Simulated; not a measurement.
# Which band structure is which?

Ga₂S₃ and Ga₂Se₃ in single layers of one structure, both calculated with the PBE functional. They differ in one element alone, S and Se, which stand in one column of the periodic table. Each panel has its zero at its own valence-band top.

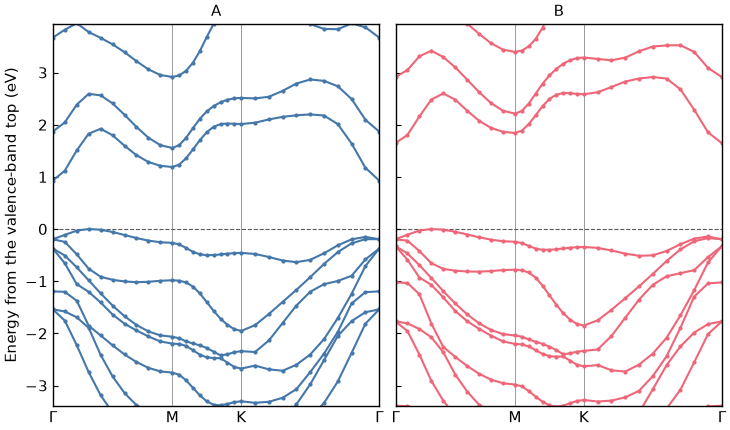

**Which panel shows which compound? The gap falls down the column in these runs.**

A is Ga₂Se₃ and B is Ga₂S₃.

| compound | a (Å) | gap on the path (eV) | kind | valence top | conduction bottom |
| --- | --- | --- | --- | --- | --- |
| Ga₂S₃ | 3.65 | 1.65 | indirect | between Γ and M (about 30 % of the way from Γ) | Γ |
| Ga₂Se₃ | 3.84 | 0.93 | indirect | between Γ and M (about 30 % of the way from Γ) | Γ |

Both gaps are indirect on this path. Spin–orbit coupling is left out, which matters most for the heaviest of them.

Measured cost of the runs behind these results (SCF and bands, PBE, 5 atoms, k-mesh 6×6×1, cutoff 420 eV), on shared hosts:

| formula | hardware | wall time |
| --- | --- | --- |
| Ga2S3 | 4 threads of Arm Neoverse V2 | 7 s |
| Ga2Se3 | 4 threads of Arm Neoverse V1 | 11 s |
